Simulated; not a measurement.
**ClGaH4O2: density, localisation and related maps**

Input

```
crystal:
  periodic: [false, false, false]
  atoms:
    - { symbol: Ga, position_ang: [0.10499, 0.521193, -0.421634] }
    - { symbol: O, position_ang: [0.038228, 0.129311, 2.526544] }
    - { symbol: H, position_ang: [-0.90857, -0.059322, 2.532843] }
    - { symbol: Cl, position_ang: [1.693417, -0.439271, -1.492515] }
    - { symbol: O, position_ang: [-1.536834, -0.130929, -0.57921] }
    - { symbol: H, position_ang: [-1.622941, -0.923869, -1.119378] }
    - { symbol: H, position_ang: [0.283266, 1.805438, 0.45213] }
    - { symbol: H, position_ang: [0.076144, 1.036348, 2.14462] }
basis:
  gaussian: { orbitals: def2-SVP }
hamiltonian:
  xc: pbe0
  dispersion: d4
relax:
  f_tol: 0.03
  max_steps: 50
output:
  orbitals: {}
```

Run with:

```sh
dft run input.yaml --threads 2 --pin off --max-ram 3072MiB --backend cpu --events-out ev --progress --plain --runs-dir out
```

The fields are those of the run's last geometry, not of the input's.

Level of theory: RKS PBE0-D4/def2-SVP.

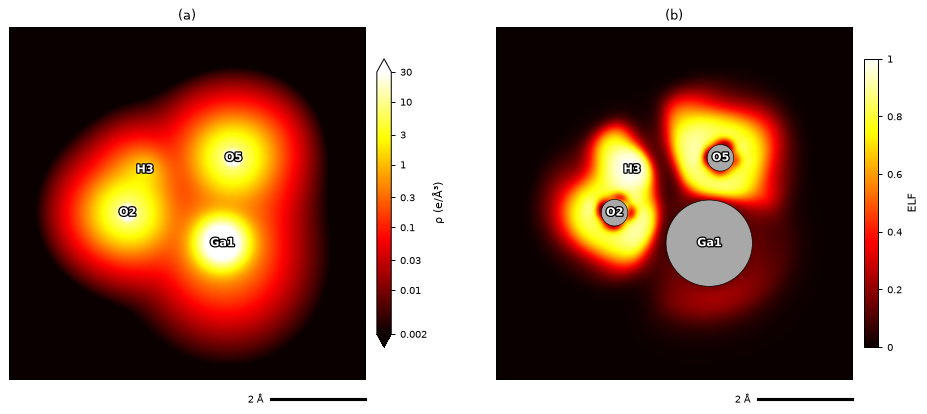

Figure 1. (a) total electron density; (b) electron localisation function on the plane of atoms Ga1, O2 and H3. Grey discs cover the atomic cores in the ELF map.

Q: Interpret the plot.

A: The section cuts through Ga, O and H sites.
Ga–O (1.83 Å): the density is about 0.81 e/Å³ at the midpoint; the ELF peaks at about 0.85 in the valence shell of O, 0.6 Å from its nucleus, and is about 0.25 at the midpoint.
O–H (0.99 Å): ρ is about 3.7 e/Å³ halfway; the ELF climbs to about 1 towards the hydrogen, as it does in any bond to H (a covalent bond by its length).
Ga–O (2.11 Å): ρ is about 0.4 e/Å³ halfway; the ELF peaks at about 0.90 in the valence shell of O, 0.6 Å from its nucleus, and is about 0.20 at the midpoint.
The ELF also peaks beside O5, away from the bonds: lone-pair regions.

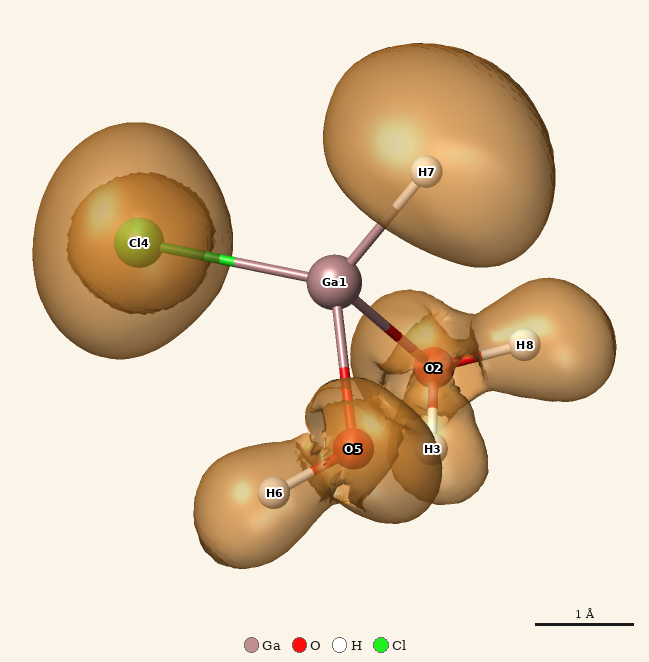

Figure 2. Isosurface of the electron localisation function at 0.8 (orange), seen at a tilt. Only the valence region is drawn (cores and ρ < 0.01 e/Å³ removed).

Q: Identify the bonds, lone pairs and shells in this picture.

A: The ELF exceeds this value in one region around a hydrogen nucleus, one region wrapped around Cl (its valence shell) and two joined regions spread over several atoms (H, O), in which their bonds and any lone pairs are merged. Along the contacts the grid gives the following. Ga–Cl (2.17 Å): the ELF peaks at about 0.85 in the valence shell of Cl, 0.8 Å from its nucleus, and is about 0.55 at the midpoint.

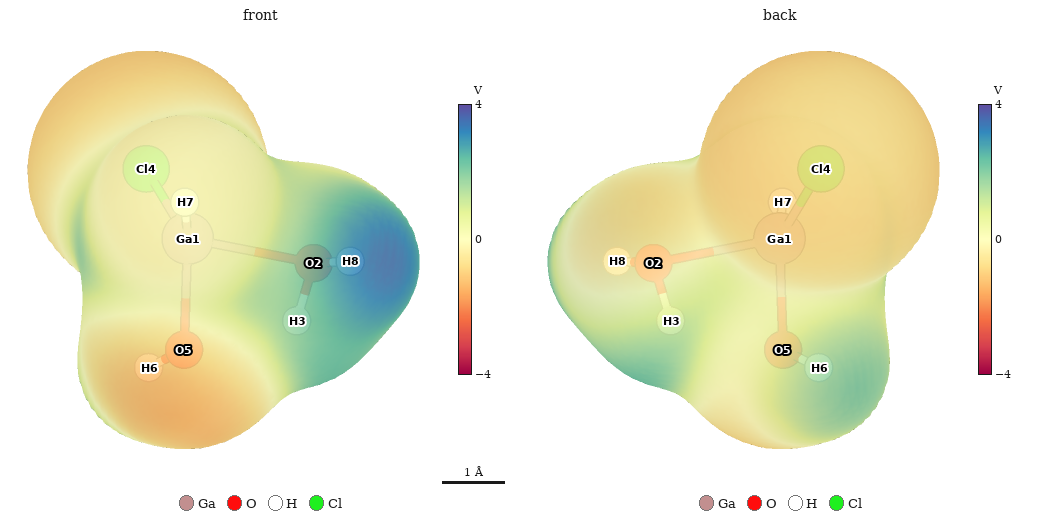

Figure 3. The molecular electrostatic potential painted on the density surface at 0.002 e/bohr³, seen from the front and from behind; red is negative and blue positive.

Q: Describe the electrostatic potential map.

A: The most negative region (about −1.5 V) lies over O5, the most positive (about +3.4 V) over H8. O5 is a likely acceptor of a hydrogen bond.

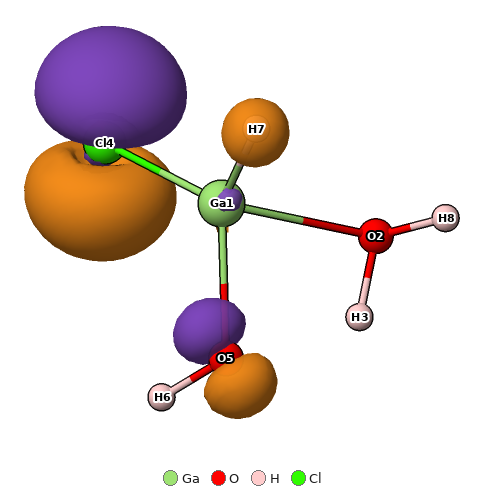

Figure 4. The HOMO at ±0.2 Å⁻³ᐟ² (orange and purple are the two phases), seen across its widest extent.

Q: What is the character of this orbital?

A: Its weight (Hirshfeld) is mainly on Cl4 (about 75 %), O5 (about 10 %), Ga1 (about 10 %) and H7 (about 5 %); largely a lone pair of Cl4. Its energy is −8.17 eV.

Run time: the PBE0-D4/def2-SVP relaxation behind this (8 atoms in its input) needed 22 s on 2 threads of Intel Xeon 6975P-C (Granite Rapids), with a peak memory of 0.23 GiB. The host was shared, so the time is rough. The program was a development build.
